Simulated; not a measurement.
# TiO2 monolayer (2H): a soft mode frozen in, part 3 of 3

Wanted: the energy along a soft mode of TiO2 monolayer (2H) and the structure at the end.

DFT LDA, scalar-relativistic, plane waves, PAW.

So far. Step 4 (The mode frozen in, largest atomic shift 0.22 Å): The energy, extrapolated to zero smearing, is -35.41 meV/atom against the undistorted cell. Step 5 (Energy along the mode, all amplitudes (two of the runs …): The lowest of the steps tried is at 0.22 Å, 35.4 meV/atom below the parent; the bottom of the well need not coincide with a step.

## 6. Relaxation from the frozen mode (continued)

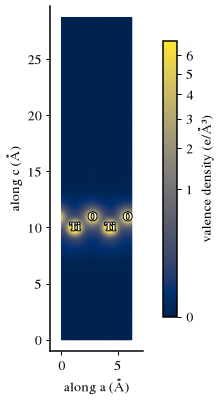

Valence density in the ac plane at fractional y = 0.611, with atoms of Ti and O within 0.2 Å of it. It is the smooth field of the valence electrons, not physical close to the nuclei. The colour scale is stretched toward low values.

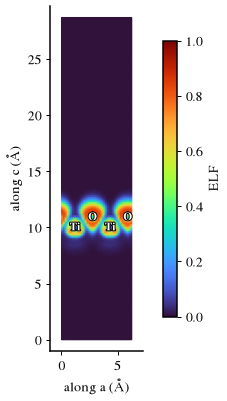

ELF in the ac plane at fractional y = 0.611, with atoms of Ti and O within 0.2 Å of it. It is the smooth field of the valence electrons, not physical close to the nuclei.

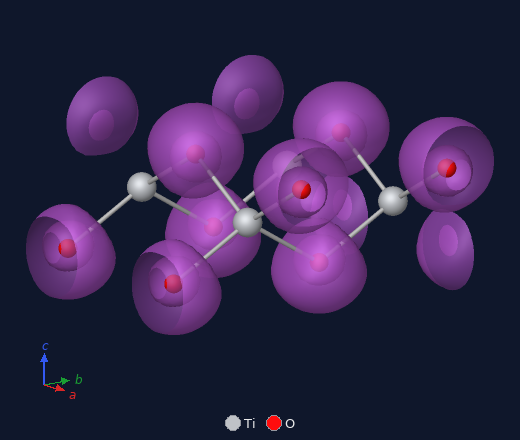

Surface of ELF = 0.77. 2×2×1 cells are drawn.

The distorted start has space group C2; the relaxation ends in P-4m2.

## 7. Modes of the new phase

A relaxed structure may still be a saddle point, so its zone-centre modes are computed. The response to a homogeneous field gives the Born charges and the dielectric tensor, and its change with displacement the Raman tensors.

File input.yaml:

```yaml
crystal:
  lattice:
    - [3.0222894007, 0.8094867503, 0.0]
    - [-0.8101086106, 3.0221227738, 0.0]
    - [0.0, 0.0, 28.7]
  atoms:
    - { symbol: Ti, position: [0.3888859871, 0.6111140129, 0.3484320557] }
    - { symbol: O, position: [0.8888845667, 0.6111038871, 0.3799810815] }
    - { symbol: O, position: [0.3888961129, 0.1111154333, 0.31688303] }
  periodic: [true, true, false]
kpoints:
  mp_grid: { grid: [12, 12, 1] }
hamiltonian:
  xc: lda
scf:
  occupations: { method: fixed }
output:
  eigenvalues: true
phonons:
  method: dfpt
  dielectric: true
  raman: true
```

On the command line:

```bash
> dft run input.yaml --threads 8 --pin off --max-ram 14336MiB --backend cpu --events-out ev --progress --plain --runs-dir out
```

Numbers of over 12 decimals in the logs are rounded to 6 here.

The log of the run:

```text
Warning: the atoms were moved onto the symmetric positions of the space group found under crystal.symmetry.tolerance 1.0e-5 (fractional; no operation is sought that the atoms, as they stand in a round, miss by more than twice it, and no atom is moved by as much as it), and the run uses the moved positions. Before a round's move an operation carried an atom to 5.27e-5 Å from where it should land, the largest such dist [...]
[...]
Crystal: 3 atoms, lattice volume = 280.959 Å³
Basis set: ecut = 420 eV, 5559 PW (Γ), exchange–correlation on 72×72×384 points (8 copies of the dense FFT grid, shifted against one another)
Bands: 16, of which v1, the nominal top of the filled ones, is band 12 counted from 1 (11 counted from 0)
Symmetry: 4 space group operations
k-points: 74 of 144 (irreducible under 1 space group operation, time reversal used)
[...]
SCF iter   1: F=—  HF=-3564.134028 eV  |F-HF|=—  |Δ(HF+E_count)|=         —  Δρ=6.43e-3  dr2=1.10e-1  ethr=1.77e-3  ⟨swp⟩=6.1  Hψ=6705  notcnv=0  defer=143
[...]
SCF iter   9: F=-3564.112882 eV  HF=-3564.112882 eV  |F-HF|=5.91e-11  |Δ(HF+E_count)|=   1.57e-9  Δρ=1.30e-7  dr2=2.95e-11  ethr=1.00e-12  ⟨swp⟩=16.4  Hψ=12986  notcnv=0
SCF 1 converged in 9 iterations: F = -3564.112882 eV  dr2 = 2.95e-11
[...]
NSCF: frozen V_eff on 1 k-points
[...]
Bands: 13, of which v1, the nominal top of the filled ones, is band 12 counted from 1 (11 counted from 0)
k-points: 72 of 144 (irreducible under 2 space group operations)
[...]
Eigensolver: Dense (72 Hₖ)
SCF iter   1: F=—  HF=-3564.117399 eV  |F-HF|=—  |Δ(HF+E_count)|=         —  Δρ=1.98e-4  dr2=2.46e-5  ethr=1.00e-1
[...]
SCF iter   6: F=-3564.117390 eV  HF=-3564.117390 eV  |F-HF|=1.91e-11  |Δ(HF+E_count)|=  7.59e-10  Δρ=1.55e-7  dr2=3.55e-11  ethr=1.65e-11
SCF 1 converged in 6 iterations: F = -3564.117390 eV  dr2 = 3.55e-11
[...]
SCF converged after 9 iterations
Free energy (F): -3564.112882 eV
[...]
Internal energy: -3564.112882 eV  (E = F + TS)
E sigma→0 (E₀):  -3564.112882 eV
Fermi energy:    -8.534832 eV
[...]
--- Band table (eV; the first three rows and the last of 74) ---
  k-point 0: bands = [... 8 lower, -11.0739, -11.0117, -8.5357, -8.5348, -4.4005, -3.1712, -2.0231, -1.2969]
  k-point 1: bands = [... 8 lower, -10.9984, -10.8355, -8.6466, -8.6081, -4.3209, -3.2158, -1.8735, -1.3105]
  k-point 2: bands = [... 8 lower, -10.9255, -10.5096, -8.9317, -8.7967, -4.1094, -3.4041, -1.5345, -1.4817]
  k-point 73: bands = [... 8 lower, -10.5746, -8.8209, -8.7750, -8.7747, -4.9619, -4.9613, -4.4830, -2.3202]
[...]
ASR residual: 2.786e-4 → 0.000e0 eV/Å²; symmetrization residual: 1.407e-5 eV/Å²
[...]
ASR residual per site (eV/Å²): 6.90e-5 2.79e-4 2.77e-4
  Γ frequencies (cm⁻¹): 0.00 0.00 0.00 239.62 239.78 552.23 589.03 589.05 712.77
  ε∞ (high-frequency dielectric tensor):
        1.654698    -0.000085    -0.000000
       -0.000085     1.654600     0.000000
       -0.000000     0.000000     1.093356
[...]
1.495248    -0.000194    -0.000000
       -0.000194     1.495024     0.000000
       -0.000000     0.000000     0.213214
[...]
Born effective charges Z* (e; rows j = field, columns β = displacement):
    site 0:
         5.90504   -0.00085   -0.00000
        -0.00085    5.90406    0.00000
        -0.00000    0.00000    0.72905
    site 1:
        -4.76707   -1.04722    0.00000
        -1.04718   -1.13748   -0.00000
         0.00000   -0.00000   -0.36452
    site 2:
        -1.13797    1.04807    0.00000
         1.04804   -4.76657   -0.00000
         0.00000   -0.00000   -0.36452
  Z* charge neutrality: 3.409e-5 e pre-enforcement
  k-mesh period / interband length: 37.5 Å / 1.38 Å = 27.11 at k = (0.0000, -0.5000, 0.0000), direct gap 4.144 eV — 14 or more, which is no proof of convergence; an axis of the mesh has one division: compare the results on two meshes, or along an axis of vacuum in a longer cell
[...]
optical modes at Γ without the LO–TO term, one row a degenerate level:
      ω (cm⁻¹)  modes    IR ((D/Å)²/amu)  static Raman (Å⁴/amu)  depolarisation
        239.62      1             0.6724                 0.0258           0.750
        239.78      1             0.6746                 0.0262           0.750
        552.23      1             0.0000                29.8981           0.073
        589.03      1            53.9412                 8.2419           0.750
        589.05      1            53.9150                 8.2442           0.750
        712.77      1             0.6394                31.9666           0.750
```

Wall time 3.6 min (8 threads of Intel Xeon 6975P-C (Granite Rapids), shared host); peak memory 3 GiB; 18 min of CPU time.

This step gave:

```yaml
sum_rule_residual_before_enforcement: 2.79e-4 eV/Å²
miss_of_the_charge_sum_rule: 3.41e-5 e
point_group: 222
highest_optical_mode_at_the_zone_centre_no_lo_to_term: 712.8 cm⁻¹
lowest_optical_zone_centre_mode: 239.6 cm⁻¹
largest_born_charge_third_of_the_trace: 4.179 e
```

Without the LO-TO term. Patterns of degenerate modes are one choice out of their space. The modes at Γ (shares of kinetic energy by element, %):

| mode | frequency (cm⁻¹) | symmetry | Ti % | O % |
| --- | --- | --- | --- | --- |
| 1 | 0.0 | acoustic | 60 | 40 |
| 2 | 0.0 | acoustic | 60 | 40 |
| 3 | 0.0 | acoustic | 60 | 40 |
| 4 | 239.6 | B3 | 13 | 87 |
| 5 | 239.8 | B2 | 13 | 87 |
| 6 | 552.2 | A | 0 | 100 |
| 7 | 589.0 | B2 | 27 | 73 |
| 8 | 589.0 | B3 | 27 | 73 |
| 9 | 712.8 | B1 | 40 | 60 |

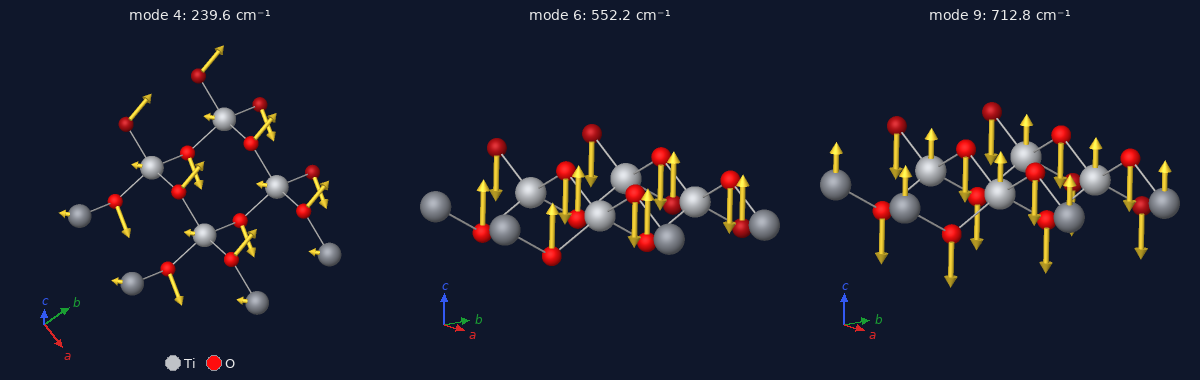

Displacement patterns of modes 4, 6 and 9 at Γ; arrows are exaggerated. 2×2×1 cells are drawn. Some periodic images of atoms are drawn too.

High-frequency dielectric tensor, averaged over the cell of height 28.7 Å or as lengthened by the program, vacuum included. Tensor:

|  | x | y | z |
| --- | --- | --- | --- |
| x | 1.655 | 0 | 0 |
| y | 0 | 1.655 | 0 |
| z | 0 | 0 | 1.093 |

Born charge (rows field, columns displacement) (e), principal values of the symmetric part by kind of site:

| atom | atoms with these values | low | middle | high | mean |
| --- | --- | --- | --- | --- | --- |
| Ti1 | 1 | 0.73 | 5.90 | 5.91 | 4.18 |
| O2 | 2 | -5.05 | -0.86 | -0.36 | -2.09 |

In full for O2:

```
-4.77 -1.05  0.00
-1.05 -1.14  0.00
 0.00  0.00 -0.36
```

Transverse modes. Infrared lines, with heights relative to the strongest:

| position (cm⁻¹) | lines merged | relative intensity |
| --- | --- | --- |
| 240 | 2 | 1.2 |
| 552 | 1 | 0.0 |
| 589 | 2 | 100 |
| 713 | 1 | 0.6 |

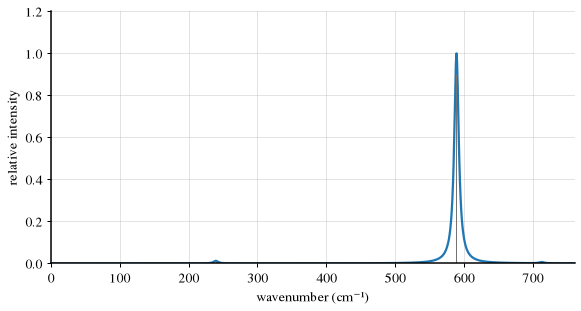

The infrared spectrum, broadened with Lorentzians of width 8 cm⁻¹; bars mark the lines.

Activity x (w_L - w)^4 (n + 1)/w, 532 nm, 300 K. Lines of the Raman spectrum (strongest = 100):

| position (cm⁻¹) | lines merged | relative intensity |
| --- | --- | --- |
| 240 | 2 | 0.6 |
| 552 | 1 | 100 |
| 589 | 2 | 51 |
| 713 | 1 | 77 |

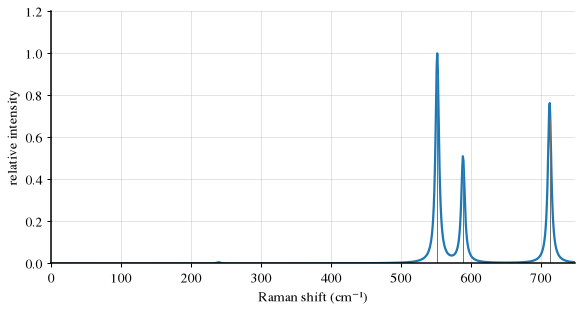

The Raman spectrum, broadened with Lorentzians of width 6 cm⁻¹; bars mark the lines.

Before it was imposed, the acoustic sum rule was missed by 2.8e-4 eV/Å² and the charge sum rule by 3.4e-5 e. Small misses are needed for a sound result but don't prove that mesh and cutoff are converged. The lowest optical mode is real, 240 cm⁻¹.

## 8. Results

* unstable mode of the parent: q = (0, 0, 0), 307i cm⁻¹
* depth at the lowest point sampled: 35.4 meV/atom
* largest atomic shift at that point: 0.22 Å
* space group reached (within 0.01 Å): P-4m2
* energy gained over the parent (first relaxation, on the mesh of the frozen mode): 283 meV/atom
* area per atom, phase reached: 3.26 Å²
* gap on the k-mesh, phase reached: 3.57 eV
* lowest optical zone-centre mode, phase reached: 240 cm⁻¹
* highest optical mode at the zone centre (no LO-TO term), phase reached: 713 cm⁻¹

What this shows: Along this mode the structure falls into P-4m2, 283 meV/atom below the parent. At the parent's cell the well is 35.41 meV/atom deep on the steps tried, with its lowest point at a shift of 0.22 Å. Relaxing atoms and cell changes the gain by +247.62 meV/atom against the lowest step (energies at zero smearing). Most of the total comes from this relaxation. The new phase has no imaginary mode at the zone centre of its cell; other wavevectors were not checked. Of the 4 patterns followed to their end from this parent, this one ends 182 meV/atom above the lowest, P-3m1. Each path keeps the symmetry of its pattern, so a lower phase may lie along a pattern not tried. In a sheet or slab the interpolated bending branch near Γ is rough, since the rotational sum rule isn't imposed. Dielectric tensors refer to the cell with its vacuum. The starting cell was built on a prototype and not taken from a measurement.

[Logs are printed without paths, hosts, clocks, repeated set-up lines and the standing remarks that a program may print on its own settings, such as how far it seeks lower states.]

[Hosts, paths, dates, database ids (printed as entryN), source tags and the programs' standing remarks are cut or masked in the printed files.]
